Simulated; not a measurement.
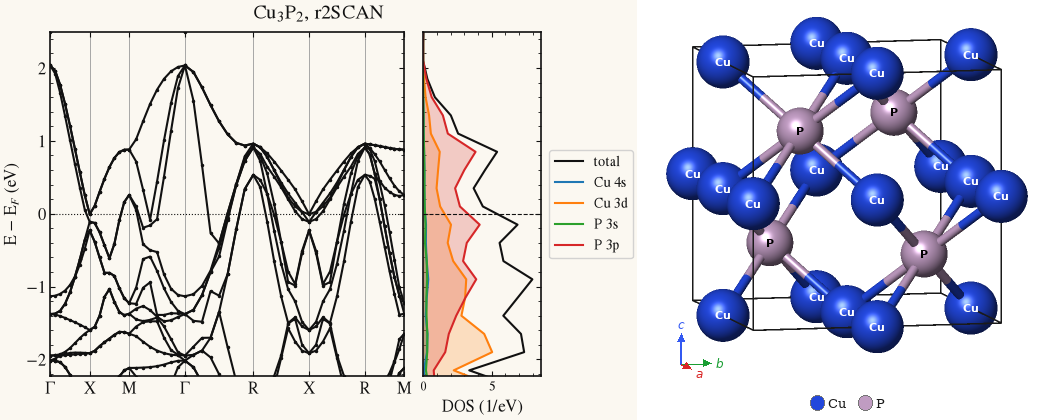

Band structure and density of states of Cu3P2, space group Pn-3m (No. 224), 10 atoms in the cell, beside the structure. Level of theory: DFT with r2SCAN, PAW plane waves, no spin polarisation, 6×6×6 k mesh. Energies are counted from the Fermi level. The path runs straight from each named point to the next. The partial curves are projected on Löwdin-orthogonalised atomic shells.

A metal: bands cross the Fermi level along this path. Bands cross the Fermi level on every line of the path. The density of states at the Fermi level is about 5.6 per eV and cell (mean within 0.25 eV), or 0.56 per atom. By projected weight, the states within 0.3 eV of the Fermi level are P 3p (65 %) and Cu 3d (30 %).

The structure was built from a prototype or by substitution, so it need not be a known phase.

Run time: the run behind this (10 atoms in its input) took 3.7 min (wall time) on one thread (processor not recorded). The program was a development build.
